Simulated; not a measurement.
**SbPbBrO2: one candidate structure**

Where does SbPbBrO2 go from the start given, KSO2F type (P2_1/m, No. 11)?

Computed with an electronic-structure code (DFT PBE, scalar-relativistic, plane waves, PAW, unless a step's input says otherwise).

### Step 1. Starting point

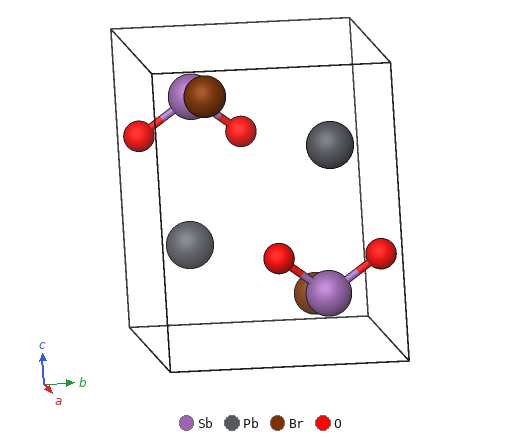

Start, viewed slightly off an axis; antimony purple, lead dark grey, bromine brown, oxygen red.

Coordinates:

```
CELL_PARAMETERS angstrom
4.99271 0.00000 0.00000
0.00000 6.06992 0.00000
-2.27250 0.00000 7.10782
ATOMIC_POSITIONS crystal
Sb 0.57550 0.75000 0.17220
Sb 0.42450 0.25000 0.82780
Pb 0.84830 0.75000 0.71060
Pb 0.15170 0.25000 0.28940
Br 0.21820 0.75000 0.11860
Br 0.78180 0.25000 0.88140
O 0.66770 0.96370 0.31090
O 0.33230 0.46370 0.68910
O 0.33230 0.03630 0.68910
O 0.66770 0.53630 0.31090
```

### Step 2. Quick check of gap, pressure and forces

The input, input.yaml:

```yaml
crystal:
  lattice:
    - [4.9927108978, 0.0, 0.0]
    - [0.0, 6.0699209738, 0.0]
    - [-2.2724950831, 0.0, 7.1078210834]
  atoms:
    - { symbol: Sb, position: [0.5755, 0.75, 0.1722] }
    - { symbol: Sb, position: [0.4245, 0.25, 0.8278] }
    - { symbol: Pb, position: [0.8483, 0.75, 0.7106] }
    - { symbol: Pb, position: [0.1517, 0.25, 0.2894] }
    - { symbol: Br, position: [0.2182, 0.75, 0.1186] }
    - { symbol: Br, position: [0.7818, 0.25, 0.8814] }
    - { symbol: O, position: [0.6677, 0.9637, 0.3109] }
    - { symbol: O, position: [0.3323, 0.4637, 0.6891] }
    - { symbol: O, position: [0.3323, 0.0363, 0.6891] }
    - { symbol: O, position: [0.6677, 0.5363, 0.3109] }
basis:
  ecutwfc: 420
kpoints:
  mp_grid: { grid: [4, 4, 4] }
hamiltonian:
  xc: pbe
scf:
  occupations: { method: gaussian, width: 0.1 }
  lower_state_search: "off"
output:
  forces: true
  stress: true
  eigenvalues: true
```

The run is started by

```
dft run input.yaml --threads 1 --pin off --max-ram 2560MiB --backend cpu --events-out ev --progress --plain --runs-dir out
```

What it wrote, shortened:

```text
Warning: RAYON_NUM_THREADS=1 ignored (pool sized by the plan → 1); use --threads N
[...]
Pseudopotentials: kind: paw
Pseudopotential: Sb, paw, valence charge 15, recommended cutoff 420 eV (normal), Sb.paw
Pseudopotential: Pb, paw, valence charge 14, recommended cutoff 420 eV (normal), Pb.paw
Pseudopotential: Br, paw, valence charge 7, recommended cutoff 420 eV (normal), Br.paw
Pseudopotential: O, paw, valence charge 6, recommended cutoff 420 eV (normal), O.paw
Functional definition: PBE
[...]
Crystal: 10 atoms, lattice volume = 215.405 Å³
Basis set: ecut = 420 eV, 4209 PW (Γ), exchange–correlation on 72×90×100 points (8 copies of the dense FFT grid, shifted against one another)
Bands: 58, of which v1, the nominal top of the filled ones, is band 48 counted from 1 (47 counted from 0)
Symmetry: 4 space group operations
Space group: P21/m (ITA 11), of the structure as read, at distance tolerance 6.0e-5 Å
k-points: 30 of 64
[...]
SCF iter   1: F=—  HF=-44579.706105 eV  |F-HF|=—  |Δ(HF+E_count)|=         —  Δρ=6.74e-3  dr2=7.27e-2  ethr=1.77e-3  ⟨swp⟩=10.5  Hψ=9501  notcnv=0
[...]
SCF iter   8: F=-44579.700296 eV  HF=-44579.700296 eV  |F-HF|=1.62e-8  |Δ(HF+E_count)|=   3.09e-7  Δρ=2.48e-6  dr2=2.28e-8  ethr=1.04e-10  ⟨swp⟩=11.5  Hψ=7737  notcnv=0
[...]
SCF converged after 8 iterations
Free energy (F): -44579.700296 eV
[...]
E sigma→0 (E₀):  -44579.700294 eV
Entropy (-TS):   -0.000002 eV (-0.000 meV/atom)
Fermi energy:    8.695167 eV
[...]
--- Forces (eV/Å), atoms counted from 1 ---
  atom   1  Sb    51.73201589    -0.00000000    -6.89324663
  atom   2  Sb   -51.73201589     0.00000000     6.89324663
  atom   3  Pb    -0.26037301     0.00000000    -1.65006165
  atom   4  Pb     0.26037301    -0.00000000     1.65006165
  atom   5  Br   -54.23309207     0.00000000   -12.23902356
  atom   6  Br    54.23309207    -0.00000000    12.23902356
  atom   7  O      1.72519471    12.80308391     9.99756338
  atom   8  O     -1.72519471    12.80308391    -9.99756338
[...]
--- Stress (GPa, compression-positive) ---
      133.969076      -0.000000      38.476617
       -0.000000      48.221415       0.000000
       38.476619       0.000000      35.220841
  P = ⅓ Tr σ = 72.4704 GPa (724.704 kbar)
--- Band table (eV; the first three rows and the last of 30) ---
[...]
```

Run time: 18 s. Hardware: 1 thread of Arm Neoverse V2, shared host; peak memory 0.61 GiB.

From the probe: pressure 72.5 GPa, largest force 55.60 eV/Å, gap on this mesh 0.55 eV. Stress or forces are large, so a loose relaxation on a coarse mesh comes first.

### Step 3. A loose first relaxation

Changes to input.yaml since step 2:

```diff
@@ -29 +29,6 @@
   eigenvalues: true
+relax:
+  adjacent_minimum: "off"
+  f_tol: 0.04
+  max_steps: 70
+  cell: { stress_tol: 0.4 }
```

The run is started by

```
dft run input.yaml --threads 1 --pin off --max-ram 2560MiB --backend cpu --events-out ev --progress --plain --runs-dir out
```

What it wrote:

```text
Warning: RAYON_NUM_THREADS=1 ignored (pool sized by the plan → 1); use --threads N
Engine: dft, aarch64-unknown-linux-gnu
[... 6 set-up lines as earlier in the session ...]
  parameter kappa = 0.804
  parameter beta = 0.06672455060314922
  exchange = pbe_x(kappa = kappa, mu = beta*pi^2/3)
  correlation = pbe_c(beta = beta)
Crystal: 10 atoms, lattice volume = 215.405 Å³
Basis set: ecut = 420 eV, 4209 PW (Γ), exchange–correlation on 72×90×100 points (8 copies of the dense FFT grid, shifted against one another)
Bands: 58, of which v1, the nominal top of the filled ones, is band 48 counted from 1 (47 counted from 0)
[... 2 set-up lines as earlier in the session ...]
k-points: 30 of 64
Non-local potential: Sb, projectors of the file, l = 0: 2, l = 1: 2, l = 2: 2, l = 3: 2
Non-local potential: Pb, projectors of the file, l = 0: 2, l = 1: 2, l = 2: 2, l = 3: 2
Non-local potential: Br, projectors of the file, l = 0: 2, l = 1: 2, l = 2: 2
Non-local potential: O, projectors of the file, l = 0: 2, l = 1: 2, l = 2: 1
PAW form: soft (Blöchl's): semilocal exchange-correlation on the pseudo side does not see the compensation charge
PAW one-centre angular grid: Sb, 590 points (default); XC on 64 Gauss nodes
PAW one-centre angular grid: Pb, 590 points (default); XC on 64 Gauss nodes
PAW one-centre angular grid: Br, 110 points (default); XC on 64 Gauss nodes
PAW one-centre angular grid: O, 110 points (default); XC on 64 Gauss nodes
Initial density: superposition of atomic densities (neutral atoms: chi_scale 0, normalization atom), corrected by the library's trained network
Initial wavefunctions: pseudopotential atomic-orbital guess
Functional: x = pbe(κ = 0.804, μ = 0.2195149727645171), c = pbe(β = 0.06672455060314922)
SCF iter   1: F=—  HF=-44579.706104 eV  |F-HF|=—  |Δ(HF+E_count)|=         —  Δρ=6.74e-3  dr2=7.27e-2  ethr=1.77e-3  ⟨swp⟩=10.5  Hψ=9501  notcnv=0
preconditioner: auto → Resta (q_TF=auto, 2.384 Å⁻¹)  ε∞=3.6  [insulator: Δε(μ)=0.565 eV  Ē_g=13.727 eV  σ=0.100 eV  W_gap=1.00  n_scr=44 (ndim 8)  ℏωp=22.1 eV  f_vac=0.067  D(μ)=0.00/eV (n_scr^D=0)  ε∞_Penn≈3.6]
SCF iter   2: F=—  HF=-44579.699522 eV  |F-HF|=—  |Δ(HF+E_count)|=   6.58e-3  Δρ=3.52e-3  dr2=1.68e-2  ethr=7.57e-5  ⟨swp⟩=2.3  Hψ=2981  notcnv=0  defer=1
SCF iter   3: F=—  HF=-44579.701093 eV  |F-HF|=—  |Δ(HF+E_count)|=   1.57e-3  Δρ=2.08e-3  dr2=8.53e-3  ethr=1.75e-5  ⟨swp⟩=2.1  Hψ=2584  notcnv=0  defer=1
SCF iter   4: F=—  HF=-44579.699930 eV  |F-HF|=—  |Δ(HF+E_count)|=   1.16e-3  Δρ=3.58e-4  dr2=3.76e-4  ethr=8.89e-6  ⟨swp⟩=2.0  Hψ=2066  notcnv=0  defer=1
SCF iter   5: F=—  HF=-44579.700071 eV  |F-HF|=—  |Δ(HF+E_count)|=   1.41e-4  Δρ=1.11e-4  dr2=3.27e-5  ethr=3.91e-7  ⟨swp⟩=2.0  Hψ=2347  notcnv=0  defer=1
SCF iter   6: F=—  HF=-44579.700293 eV  |F-HF|=—  |Δ(HF+E_count)|=   2.22e-4  Δρ=3.12e-5  dr2=2.70e-6  ethr=3.40e-8  ⟨swp⟩=2.0  Hψ=2919  notcnv=0  defer=1
SCF iter   7: F=—  HF=-44579.700295 eV  |F-HF|=—  |Δ(HF+E_count)|=   2.46e-6  Δρ=9.03e-6  dr2=2.34e-7  ethr=2.82e-9  ⟨swp⟩=2.0  Hψ=3051  notcnv=0  defer=1
SCF iter   8: F=-44579.700296 eV  HF=-44579.700296 eV  |F-HF|=1.62e-8  |Δ(HF+E_count)|=   3.09e-7  Δρ=2.49e-6  dr2=2.31e-8  ethr=1.04e-10  ⟨swp⟩=12.5  Hψ=8932  notcnv=0
SCF 1 converged in 8 iterations: F = -44579.700296 eV  dr2 = 2.31e-8
relax step   1: F+E_penalty+E_count = -44579.70029562 eV  Δ(F+E_penalty+E_count) = +0.000e0 eV  max|allowed force component| = 5.423e1 eV/Å  Δτ_max = 0.0000 Å  P = +72.470 GPa  Ω = 215.405 Å³  (8 SCF iters, dr2 threshold 1.00e-7 eV, accepted)
[... from here on, the SCF cycles and remarks between the steps are left out ...]
relax step   2: F+E_penalty+E_count = -44606.74807151 eV  Δ(F+E_penalty+E_count) = -2.705e1 eV  max|allowed force component| = 1.162e1 eV/Å  Δτ_max = 0.1939 Å  P = +26.763 GPa  Ω = 221.731 Å³  energy of the carried Pulay correction = -1.306e-2 eV  (7 SCF iters, dr2 threshold 1.00e-6 eV, accepted)
relax step   3: F+E_penalty+E_count = -44612.59137371 eV  Δ(F+E_penalty+E_count) = -5.843e0 eV  max|allowed force component| = 6.128e0 eV/Å  Δτ_max = 0.1949 Å  P = +11.332 GPa  Ω = 229.191 Å³  energy of the carried Pulay correction = -2.799e-2 eV  (7 SCF iters, dr2 threshold 1.00e-6 eV, accepted)
relax step   4: F+E_penalty+E_count = -44615.59233828 eV  Δ(F+E_penalty+E_count) = -3.001e0 eV  max|allowed force component| = 2.929e0 eV/Å  Δτ_max = 0.1973 Å  P = +4.268 GPa  Ω = 228.736 Å³  energy of the carried Pulay correction = -2.709e-2 eV  (7 SCF iters, dr2 threshold 1.00e-6 eV, accepted)
relax step   5: F+E_penalty+E_count = -44616.90973141 eV  Δ(F+E_penalty+E_count) = -1.317e0 eV  max|allowed force component| = 1.485e0 eV/Å  Δτ_max = 0.1935 Å  P = +2.548 GPa  Ω = 229.334 Å³  energy of the carried Pulay correction = -2.827e-2 eV  (7 SCF iters, dr2 threshold 1.00e-6 eV, accepted)
relax step   6: F+E_penalty+E_count = -44617.45107787 eV  Δ(F+E_penalty+E_count) = -5.413e-1 eV  max|allowed force component| = 8.815e-1 eV/Å  Δτ_max = 0.1947 Å  P = +1.832 GPa  Ω = 235.315 Å³  energy of the carried Pulay correction = -3.988e-2 eV  (7 SCF iters, dr2 threshold 1.00e-6 eV, accepted)
relax step   7: F+E_penalty+E_count = -44617.91730093 eV  Δ(F+E_penalty+E_count) = -4.662e-1 eV  max|allowed force component| = 1.003e0 eV/Å  Δτ_max = 0.1977 Å  P = +1.452 GPa  Ω = 241.533 Å³  energy of the carried Pulay correction = -5.162e-2 eV  (7 SCF iters, dr2 threshold 1.00e-6 eV, accepted)
relax step   8: F+E_penalty+E_count = -44618.18030174 eV  Δ(F+E_penalty+E_count) = -2.630e-1 eV  max|allowed force component| = 6.941e-1 eV/Å  Δτ_max = 0.1194 Å  P = +1.029 GPa  Ω = 252.477 Å³  energy of the carried Pulay correction = -7.154e-2 eV  (7 SCF iters, dr2 threshold 1.00e-6 eV, accepted)
relax step   9: F+E_penalty+E_count = -44618.37015226 eV  Δ(F+E_penalty+E_count) = -1.899e-1 eV  max|allowed force component| = 4.250e-1 eV/Å  Δτ_max = 0.2000 Å  P = -0.172 GPa  Ω = 255.857 Å³  energy of the carried Pulay correction = -7.750e-2 eV  (8 SCF iters, dr2 threshold 1.00e-6 eV, accepted)
relax step  10: F+E_penalty+E_count = -44618.39110545 eV  Δ(F+E_penalty+E_count) = -2.095e-2 eV  max|allowed force component| = 2.945e-1 eV/Å  Δτ_max = 0.1434 Å  P = +0.437 GPa  Ω = 256.641 Å³  energy of the carried Pulay correction = -7.887e-2 eV  (7 SCF iters, dr2 threshold 1.00e-6 eV, accepted)
relax step  11: F+E_penalty+E_count = -44618.36436361 eV  Δ(F+E_penalty+E_count) = +2.674e-2 eV  max|allowed force component| = 1.314e-1 eV/Å  Δτ_max = 0.1034 Å  P = -0.521 GPa  Ω = 268.359 Å³  energy of the carried Pulay correction = -9.886e-2 eV  (7 SCF iters, dr2 threshold 1.00e-6 eV, rejected (line search))
relax step  12: F+E_penalty+E_count = -44618.43172563 eV  Δ(F+E_penalty+E_count) = -4.062e-2 eV  max|allowed force component| = 1.941e-1 eV/Å  Δτ_max = 0.0668 Å  P = -0.198 GPa  Ω = 258.121 Å³  energy of the carried Pulay correction = -8.145e-2 eV  (9 SCF iters, accepted)
relax step  13: F+E_penalty+E_count = -44618.43810424 eV  Δ(F+E_penalty+E_count) = -6.379e-3 eV  max|allowed force component| = 1.164e-1 eV/Å  Δτ_max = 0.0968 Å  P = -0.241 GPa  Ω = 257.922 Å³  energy of the carried Pulay correction = -8.111e-2 eV  (7 SCF iters, dr2 threshold 1.00e-6 eV, accepted)
relax step  14: F+E_penalty+E_count = -44618.45178705 eV  Δ(F+E_penalty+E_count) = -1.368e-2 eV  max|allowed force component| = 3.550e-2 eV/Å  Δτ_max = 0.0420 Å  P = -0.002 GPa  Ω = 255.931 Å³  energy of the carried Pulay correction = -7.763e-2 eV  (6 SCF iters, dr2 threshold 1.00e-6 eV, accepted)
relax step  15: F+E_penalty+E_count = -44618.70292722 eV  Δ(F+E_penalty+E_count) = -2.511e-1 eV  max|allowed force component| = 3.898e-2 eV/Å  Δτ_max = 0.0000 Å  P = +1.091 GPa  Ω = 255.931 Å³  stress off target by 2.35e0 GPa  SCF on the basis re-selected at this cell (its energy is not comparable with the rows above)  (7 SCF iters)
relax step  16: F+E_penalty+E_count = -44618.76219091 eV  Δ(F+E_penalty+E_count) = -5.926e-2 eV  max|allowed force component| = 9.659e-2 eV/Å  Δτ_max = 0.1412 Å  P = +0.406 GPa  Ω = 266.652 Å³  energy of the carried Pulay correction = -1.640e-2 eV  (7 SCF iters, dr2 threshold 1.00e-6 eV, accepted)
relax step  17: F+E_penalty+E_count = -44618.76544435 eV  Δ(F+E_penalty+E_count) = -3.253e-3 eV  max|allowed force component| = 1.764e-1 eV/Å  Δτ_max = 0.0240 Å  P = -0.143 GPa  Ω = 271.375 Å³  energy of the carried Pulay correction = -2.534e-2 eV  (6 SCF iters, dr2 threshold 1.00e-6 eV, accepted)
relax step  18: F+E_penalty+E_count = -44618.76446015 eV  Δ(F+E_penalty+E_count) = +9.842e-4 eV  max|allowed force component| = 4.927e-2 eV/Å  Δτ_max = 0.0177 Å  P = -0.058 GPa  Ω = 273.422 Å³  energy of the carried Pulay correction = -2.944e-2 eV  (6 SCF iters, dr2 threshold 1.00e-6 eV, accepted)
relax step  19: F+E_penalty+E_count = -44618.76169967 eV  Δ(F+E_penalty+E_count) = +2.760e-3 eV  max|allowed force component| = 3.908e-2 eV/Å  Δτ_max = 0.0203 Å  P = +0.037 GPa  Ω = 275.508 Å³  energy of the carried Pulay correction = -3.388e-2 eV  (6 SCF iters, dr2 threshold 1.52e-7 eV, accepted)
relax step  20: F+E_penalty+E_count = -44618.80362886 eV  Δ(F+E_penalty+E_count) = -4.193e-2 eV  max|allowed force component| = 3.733e-2 eV/Å  Δτ_max = 0.0000 Å  P = +0.089 GPa  Ω = 275.508 Å³  stress off target by 1.92e-1 GPa  SCF on the basis re-selected at this cell (its energy is not comparable with the rows above)  (6 SCF iters)
basis re-selected at this cell: Δ(F+E_penalty+E_count) = -4.193e-2 eV, ΔP = +0.052 GPa vs the last step (what re-selecting the basis moved, of the pressure what is left beyond the Pulay correction that the steps carried, after the strain that the cell walked since its last selection, with what the two solves' SCF thresholds leave and, on support functions, any second-order correction that the steps lacked; it is no measure of the basis error at this ecutwfc). This SCF's stress stands 1.92e-1 GPa from its target on what of the cell is left free (relax.cell.stress_tol is 4.00e-1 GPa) and its largest allowed force component is 3.73e-2 eV/Å (relax.f_tol is 4.00e-2 eV/Å): within both
SCF converged after 6 iterations
Free energy (F): -44618.803629 eV
Harris-Foulkes:  -44618.803629 eV  (|F-HF|=3.27e-10)
Internal energy: -44618.803629 eV  (E = F + TS)
E sigma→0 (E₀):  -44618.803629 eV
Fermi energy:    4.743115 eV
--- Per-component energies (eV) ---
  E_band       = -833.187238
  E_kinetic    = 1948.588158
  E_local      = -10246.556978  (includes V_loc(G=0)·N_el)
  E_nonlocal   = 1760.999763
  E_hartree    = 4279.944651
  E_xc         = -1539.302768
  E_vxc        = -1035.965225  (∫ρ·V_xc dr)
  E_paw        = -35085.220840  (= ΣΔE_a)
  E_vpaw       = -1820.151894  (= ΣTr[D̂ρ^β])
  E_aug_tail   = 0.009672  (compensation charges beyond the density's cutoff)
  E_ewald      = -5737.265286
  E_smearing   = -0.000000  (= −TS)
  E_closure    = -0.000000  (closes the sum)
  Σ components = -44618.803629   (vs F -44618.803629, Δ=0.00e0)
--- Forces (eV/Å), atoms counted from 1 ---
  atom   1  Sb     0.01557295    -0.00000000    -0.03729832
  atom   2  Sb    -0.01557295     0.00000000     0.03729832
  atom   3  Pb     0.00097738     0.00000000     0.01759252
  atom   4  Pb    -0.00097738    -0.00000000    -0.01759252
  atom   5  Br    -0.01329580     0.00000000    -0.00043709
  atom   6  Br     0.01329580    -0.00000000     0.00043709
  atom   7  O      0.01012419     0.03732907     0.01776606
  atom   8  O     -0.01012419     0.03732907    -0.01776606
  atom   9  O     -0.01012419    -0.03732907    -0.01776606
  atom  10  O      0.01012419    -0.03732907     0.01776606
  max |Σ_I F_I| component: 3.47e-18 eV/Å
--- Stress (GPa, compression-positive) ---
        0.091664      -0.000000       0.067582
       -0.000000       0.029089      -0.000000
        0.067582      -0.000000       0.146324
  P = ⅓ Tr σ = 0.0890 GPa (0.890 kbar)
--- Band table (eV; the first three rows and the last of 30) ---
  k-point 0: bands = ["-24.7452", "-24.7450", "-24.6811", "-24.6809", "-24.6293", "-24.6280", "-24.5910", "-24.5906", "-24.4713", "-24.4711", "-14.0346", "-13.8624", "-13.1979", "-13.0701", "-11.6413", "-11.6162", "-11.6142", "-11.6113", "-11.5690", "-11.5641", "-11.5540", "-11.3880", "-11.2382", "-11.0487", "-10.0204", "-9.8582", "-4.3901", "-3.9114", "-3.0712", "-1.6759", "-0.2676", "-0.1413", "0.1254", "0.1294", "0.8405", "1.1000", "1.4913", "1.5828", "1.8611", "2.1795", "2.2217", "2.3646", "2.4669", "2.6203", "2.7819", "2.9055", "2.9191", "3.3703", "7.5176", "7.6927", "7.8207", "8.4245", "8.6615", "8.6717", "8.9745", "9.1035", "9.2797", "9.7285"]
[... 3 lines left out ...]
--- Relaxed structure (18 steps of the walk, 17 accepted, 2 SCFs on fresh bases) ---
  F+E_penalty+E_count = -44618.80362886 eV   max|allowed force component| = 3.733e-2 eV/Å   (the final SCF, on the basis selected at the relaxed cell)
  cell:  # Å, volume = 275.5085 Å³
    - [5.980298633784411, -1.864845610106877e-32, 0.16171644288879847]
    - [-2.740203028261332e-32, 6.046624217624822, -3.9010420042691124e-33]
    - [-2.4917821105822866, 3.919995100112742e-33, 7.551638128188495]
  atoms:
    - { symbol: Sb, position: [0.7569788707299111, 0.75, 0.15824671409914723] }
    - { symbol: Sb, position: [0.24302112927008865, 0.25000000000000006, 0.8417532859008526] }
    - { symbol: Pb, position: [0.8877116301613381, 0.75, 0.609847056398954] }
    - { symbol: Pb, position: [0.1122883698386618, 0.25000000000000006, 0.39015294360104624] }
    - { symbol: Br, position: [0.21827853554654453, 0.75, 0.11886862075545104] }
    - { symbol: Br, position: [0.7817214644534555, 0.25000000000000006, 0.8811313792445489] }
    - { symbol: O, position: [0.8219341871762278, 0.9755320640298311, 0.3400916844454747] }
    - { symbol: O, position: [0.17806581282377232, 0.47553206402983106, 0.6599083155545253] }
    - { symbol: O, position: [0.17806581282377232, 0.024467935970168993, 0.6599083155545253] }
    - { symbol: O, position: [0.8219341871762278, 0.5244679359701692, 0.3400916844454747] }
```

Run time: 7.3 min. Hardware: 1 thread of Arm Neoverse V2, shared host; peak memory 0.72 GiB.

The steps of the relaxation:

| step | energy from step 1 (eV/cell) | largest force component (eV/Å) | pressure (GPa) | volume (Å³) |
| --- | --- | --- | --- | --- |
| 1 | 0.0000 | 54.2331 | 72.47 | 215.41 |
| 2 | -27.0478 | 11.6155 | 26.76 | 221.73 |
| 3 | -32.8911 | 6.1284 | 11.33 | 229.19 |
| 4 | -35.8920 | 2.9292 | 4.27 | 228.74 |
| 5 | -37.2094 | 1.4854 | 2.55 | 229.33 |
| 6 | -37.7508 | 0.8815 | 1.83 | 235.32 |
| 7 | -38.2170 | 1.0030 | 1.45 | 241.53 |
| 8 | -38.4800 | 0.6941 | 1.03 | 252.48 |
| 9 | -38.6699 | 0.4250 | -0.17 | 255.86 |
| 10 | -38.6908 | 0.2945 | 0.44 | 256.64 |
| 11 | -38.6641 | 0.1314 | -0.52 | 268.36 |
| 12 | -38.7314 | 0.1941 | -0.20 | 258.12 |
| 13 | -38.7378 | 0.1164 | -0.24 | 257.92 |
| 14 | -38.7515 | 0.0355 | 0.00 | 255.93 |
| 15 | -39.0026 | 0.0390 | 1.09 | 255.93 |
| 16 | -39.0619 | 0.0966 | 0.41 | 266.65 |
| 17 | -39.0651 | 0.1764 | -0.14 | 271.38 |
| 18 | -39.0642 | 0.0493 | -0.06 | 273.42 |
| 19 | -39.0614 | 0.0391 | 0.04 | 275.51 |
| 20 | -39.1033 | 0.0373 | 0.09 | 275.51 |

Step 1 is the start. Steps 15, 20 each repeat the geometry before them on a plane-wave basis chosen anew, so the energy can jump there without any move. Step 11 was tried and not accepted. The walk judges its steps with a correction for the finite basis (Pulay term) that this column leaves out, so accepted steps can climb here and lower ones be refused.

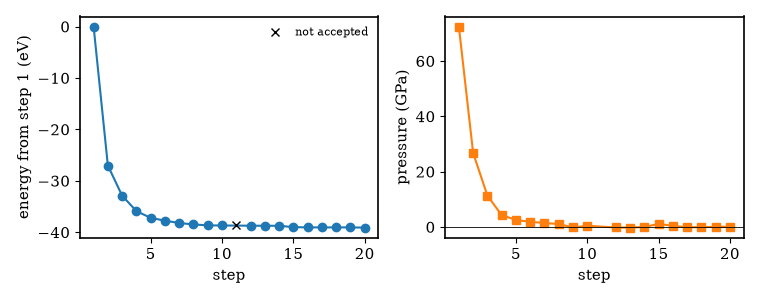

Energy and pressure along the relaxation.

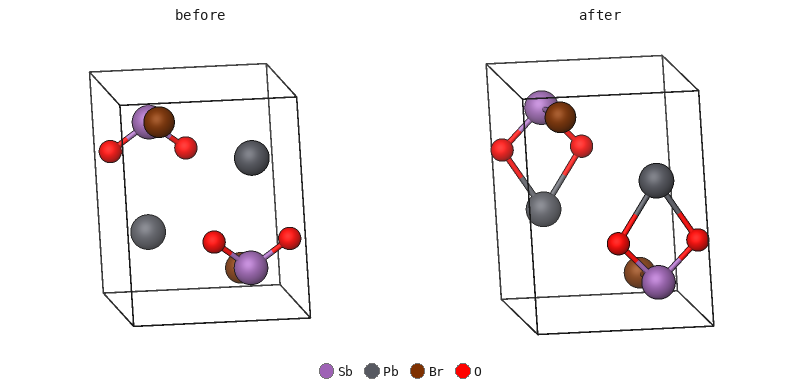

Before and after, at one scale.

|  | before | after | change |
| --- | --- | --- | --- |
| a (Å) | 4.993 | 5.982 | +19.8 % |
| b (Å) | 6.070 | 6.047 | -0.4 % |
| c (Å) | 7.462 | 7.952 | +6.6 % |
| β (°) | 107.73 | 106.71 | -0.9 % |
| volume (Å³/atom) | 21.54 | 27.55 | +27.9 % |
| shortest distance (Å) | 1.636 | 1.944 | +18.8 % |
| space group (0.01 Å) | P2_1/m | P2_1/m | same |

The end holds layers, chains or molecules that no bond joins, and this functional has no dispersion term, so the space between them comes out too large.

The run keeps the 4 symmetry operations of the start, so it could not have lowered the symmetry.

(Part 1 of 2 ends here.)
